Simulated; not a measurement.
## Two runs on Lu

System: Lu (1 atom in the cell).
Method of the first run: DFT PBE, scalar-relativistic, plane waves, PAW, no spin polarisation.

The structure was built on a prototype by a generator; it need not be a known phase. Text and figures count atoms from 1; the logs count them from 0 in places.

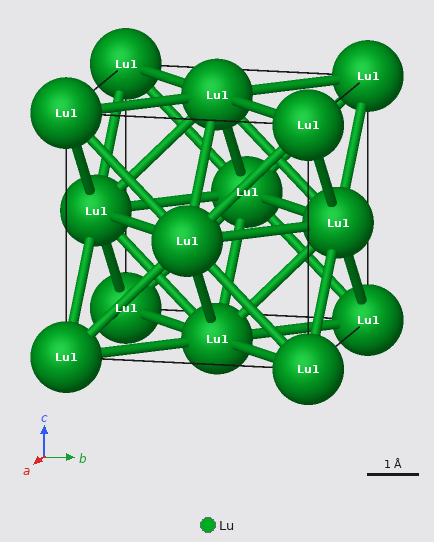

Figure 1. The structure as given in the input (ball-and-stick view of the cell 4 times as large as that of the calculation, set on its symmetry axes, seen slightly off an axis; atoms are numbered from 1 in the order of the input).

### Input file, the first run
```yaml
crystal:
  lattice:
    - [0.0, 2.4573884971, 2.4573884971]
    - [2.4573884971, 0.0, 2.4573884971]
    - [2.4573884971, 2.4573884971, 0.0]
  atoms:
    - { symbol: Lu, position: [0.0, 0.0, 0.0] }
basis:
  ecutwfc: 600
  ecutrho_ratio: 5
kpoints:
  mp_grid: { grid: [14, 14, 14] }
hamiltonian:
  xc: pbe
scf:
  occupations: { method: gaussian, width: 0.05 }
output:
  forces: true
  stress: true
  eigenvalues: true
```

Hardware: 2 threads of an x86-64 CPU, shared host.

### Output, shortened to warnings, some set-up lines, iterations and results (the first run)
```
Basis set: ecut = 600 eV, 965 PW (Γ), exchange–correlation on 64×64×64 points (8 copies of the dense FFT grid, shifted against one another)
Symmetry: 48 space group operations
k-points: 104 of 2744
Initial density: superposition of atomic densities (neutral atoms: chi_scale 0, normalization atom), corrected by the library's trained network
[...]
SCF iter   1: F=—  HF=-14732.385827 eV  |F-HF|=—  |Δ(HF+E_count)|=         —  Δρ=1.28e-3  dr2=2.37e-4  ethr=1.77e-3  ⟨swp⟩=5.0  Hψ=10057  notcnv=0
SCF iter   2: F=—  HF=-14732.383660 eV  |F-HF|=—  |Δ(HF+E_count)|=   2.17e-3  Δρ=7.89e-4  dr2=9.87e-5  ethr=9.49e-7  ⟨swp⟩=3.3  Hψ=5231  notcnv=0  defer=3
SCF iter   3: F=—  HF=-14732.383555 eV  |F-HF|=—  |Δ(HF+E_count)|=   1.05e-4  Δρ=4.17e-4  dr2=5.72e-5  ethr=3.95e-7  ⟨swp⟩=3.1  Hψ=4001  notcnv=0  defer=8
SCF iter   4: F=—  HF=-14732.383505 eV  |F-HF|=—  |Δ(HF+E_count)|=   5.00e-5  Δρ=2.22e-4  dr2=1.95e-5  ethr=2.29e-7  ⟨swp⟩=2.2  Hψ=2703  notcnv=0  defer=8
SCF iter   5: F=—  HF=-14732.383501 eV  |F-HF|=—  |Δ(HF+E_count)|=   4.51e-6  Δρ=7.07e-5  dr2=9.39e-7  ethr=7.80e-8  ⟨swp⟩=2.0  Hψ=3041  notcnv=0  defer=8
SCF iter   6: F=—  HF=-14732.383499 eV  |F-HF|=—  |Δ(HF+E_count)|=   1.44e-6  Δρ=1.98e-5  dr2=8.63e-8  ethr=4.00e-10  ⟨swp⟩=7.9  Hψ=13432  notcnv=0
SCF iter   7: F=—  HF=-14732.383499 eV  |F-HF|=—  |Δ(HF+E_count)|=   1.41e-7  Δρ=1.01e-5  dr2=2.00e-8  ethr=3.45e-10  ⟨swp⟩=5.7  Hψ=7276  notcnv=0
SCF iter   8: F=-14732.383499 eV  HF=-14732.383499 eV  |F-HF|=2.95e-8  |Δ(HF+E_count)|=   6.76e-8  Δρ=2.19e-6  dr2=6.55e-10  ethr=8.02e-11  ⟨swp⟩=7.1  Hψ=8992  notcnv=0
SCF 1 converged in 8 iterations: F = -14732.383499 eV  dr2 = 6.55e-10
SCF converged after 8 iterations
Free energy (F): -14732.383499 eV
Harris-Foulkes:  -14732.383499 eV  (|F-HF|=2.95e-8)
Internal energy: -14732.381638 eV  (E = F + TS)
E sigma→0 (E₀):  -14732.382569 eV
Entropy (-TS):   -0.001860 eV (-1.860 meV/atom)
Fermi energy:    13.488112 eV
--- Per-component energies (eV) ---
  E_band       = -11.596088
  E_kinetic    = 417.353036
  E_local      = -6773.151121  (includes V_loc(G=0)·N_el)
  E_nonlocal   = 576.813680
  E_hartree    = 2836.318875
  E_xc         = -217.520345
  E_vxc        = -257.395135  (∫ρ·V_xc dr)
  E_paw        = -7374.371248  (= ΣΔE_a)
  E_vpaw       = 352.147591  (= ΣTr[D̂ρ^β])
  E_aug_tail   = 0.000007  (compensation charges beyond the density's cutoff)
  E_ewald      = -4197.824522
  E_smearing   = -0.001860  (= −TS)
  E_closure    = -0.000000  (closes the sum)
  Σ components = -14732.383499   (vs F -14732.383499, Δ=0.00e0)
--- Forces (eV/Å), atoms counted from 1 ---
  atom   1  Lu     0.00000000     0.00000000     0.00000000
  max |Σ_I F_I| component: 4.72e-32 eV/Å
--- Stress (GPa, compression-positive) ---
       -1.064788      -0.000000      -0.000000
       -0.000000      -1.064788       0.000000
        0.000000      -0.000000      -1.064788
  P = ⅓ Tr σ = -1.0648 GPa (-10.648 kbar)
```

For the second run the input was changed thus:
```diff
-    - [0.0, 2.4573884971, 2.4573884971]
-    - [2.4573884971, 0.0, 2.4573884971]
-    - [2.4573884971, 2.4573884971, 0.0]
+    - [0.0, 2.4515600211, 2.4515600211]
+    - [2.4515600211, 0.0, 2.4515600211]
+    - [2.4515600211, 2.4515600211, 0.0]
```

Predict how the results change.

With the same functional and potentials, the second run lies 1.2 meV per atom lower. The pressure goes from −1.06 to −0.78 GPa. The volume per atom goes from 29.68 to 29.47 Å³. The cell is scaled evenly with the atoms at fixed fractional positions, so −ΔP/Δ ln V estimates the bulk modulus midway between the two volumes: about 39 GPa. The number of SCF iterations is the same. The plane waves at Γ go from 965 to 941.

### Output, shortened to warnings, some set-up lines, iterations and results (the second run)
```
Basis set: ecut = 600 eV, 941 PW (Γ), exchange–correlation on 64×64×64 points (8 copies of the dense FFT grid, shifted against one another)
Symmetry: 48 space group operations
k-points: 104 of 2744
Initial density: superposition of atomic densities (neutral atoms: chi_scale 0, normalization atom), corrected by the library's trained network
[...]
SCF iter   1: F=—  HF=-14732.387189 eV  |F-HF|=—  |Δ(HF+E_count)|=         —  Δρ=1.28e-3  dr2=2.23e-4  ethr=1.77e-3  ⟨swp⟩=5.0  Hψ=10067  notcnv=0
SCF iter   2: F=—  HF=-14732.384876 eV  |F-HF|=—  |Δ(HF+E_count)|=   2.31e-3  Δρ=7.78e-4  dr2=8.93e-5  ethr=8.93e-7  ⟨swp⟩=3.5  Hψ=5316  notcnv=0  defer=3
SCF iter   3: F=—  HF=-14732.384768 eV  |F-HF|=—  |Δ(HF+E_count)|=   1.08e-4  Δρ=3.95e-4  dr2=4.92e-5  ethr=3.57e-7  ⟨swp⟩=3.3  Hψ=4016  notcnv=0  defer=8
SCF iter   4: F=—  HF=-14732.384722 eV  |F-HF|=—  |Δ(HF+E_count)|=   4.61e-5  Δρ=2.17e-4  dr2=1.73e-5  ethr=1.97e-7  ⟨swp⟩=2.2  Hψ=2721  notcnv=0  defer=8
SCF iter   5: F=—  HF=-14732.384718 eV  |F-HF|=—  |Δ(HF+E_count)|=   4.14e-6  Δρ=6.61e-5  dr2=7.89e-7  ethr=6.93e-8  ⟨swp⟩=2.2  Hψ=3150  notcnv=0  defer=8
SCF iter   6: F=—  HF=-14732.384716 eV  |F-HF|=—  |Δ(HF+E_count)|=   1.55e-6  Δρ=1.70e-5  dr2=6.89e-8  ethr=4.00e-10  ⟨swp⟩=7.9  Hψ=13411  notcnv=0
SCF iter   7: F=—  HF=-14732.384716 eV  |F-HF|=—  |Δ(HF+E_count)|=   8.72e-8  Δρ=8.72e-6  dr2=1.54e-8  ethr=2.76e-10  ⟨swp⟩=5.6  Hψ=7100  notcnv=0
SCF iter   8: F=-14732.384716 eV  HF=-14732.384716 eV  |F-HF|=2.45e-8  |Δ(HF+E_count)|=   5.19e-8  Δρ=1.91e-6  dr2=4.74e-10  ethr=6.18e-11  ⟨swp⟩=6.2  Hψ=7974  notcnv=0
SCF 1 converged in 8 iterations: F = -14732.384716 eV  dr2 = 4.74e-10
SCF converged after 8 iterations
Free energy (F): -14732.384716 eV
Harris-Foulkes:  -14732.384716 eV  (|F-HF|=2.45e-8)
Internal energy: -14732.382936 eV  (E = F + TS)
E sigma→0 (E₀):  -14732.383826 eV
Entropy (-TS):   -0.001780 eV (-1.780 meV/atom)
Fermi energy:    13.599907 eV
--- Per-component energies (eV) ---
  E_band       = -8.522235
  E_kinetic    = 417.542023
  E_local      = -6756.414052  (includes V_loc(G=0)·N_el)
  E_nonlocal   = 576.802211
  E_hartree    = 2829.473801
  E_xc         = -217.592772
  E_vxc        = -257.493062  (∫ρ·V_xc dr)
  E_paw        = -7374.389489  (= ΣΔE_a)
  E_vpaw       = 352.094605  (= ΣTr[D̂ρ^β])
  E_aug_tail   = 0.000007  (compensation charges beyond the density's cutoff)
  E_ewald      = -4207.804665
  E_smearing   = -0.001780  (= −TS)
  E_closure    = 0.000000  (closes the sum)
  Σ components = -14732.384716   (vs F -14732.384716, Δ=0.00e0)
--- Forces (eV/Å), atoms counted from 1 ---
  atom   1  Lu     0.00000000    -0.00000000     0.00000000
  max |Σ_I F_I| component: 1.23e-31 eV/Å
--- Stress (GPa, compression-positive) ---
       -0.784376       0.000000      -0.000000
       -0.000000      -0.784376      -0.000000
       -0.000000      -0.000000      -0.784376
  P = ⅓ Tr σ = -0.7844 GPa (-7.844 kbar)
```

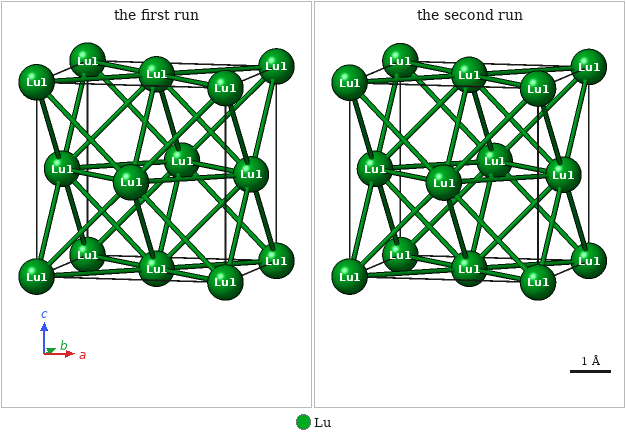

Figure 2. The two input geometries at one scale (ball-and-stick view of the cell 4 times as large as that of the calculation, set on its symmetry axes, seen slightly off an axis). No atom moves by more than 0.005 Å relative to the cell. The volume changes by −0.7 %, with a = b = c 4.915 → 4.903 Å (−0.2 %). Among the contacts that change: Lu1–Lu1 3.475 → 3.467 Å.

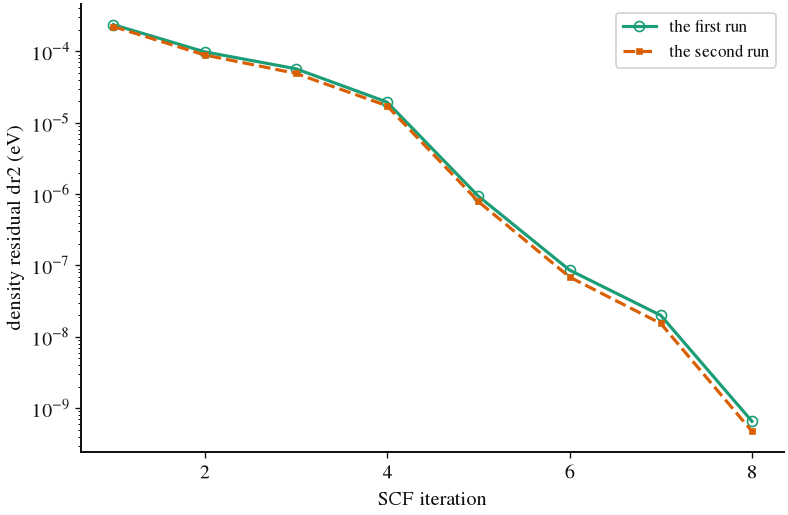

Figure 3. Convergence of the two runs: density residual dr2 against the SCF iteration. The first run takes 8 iterations in all, and the second run takes 8.

### The two runs side by side

```csv
quantity,the first run,the second run
outcome,converged,converged
free energy per atom (eV),−14732.3835,−14732.3847
"energy per atom, smearing taken to zero (eV)",−14732.3826,−14732.3838
gap on the mesh (eV),0.00,0.00
pressure (GPa),−1.06,−0.78
volume per atom (Å³),29.68,29.47
largest force (eV/Å),0.000,0.000
SCF iterations,8,8
irreducible k-points,104,104
plane waves at Γ,965,941
wall time (shared host),2.3 s,2.2 s
```
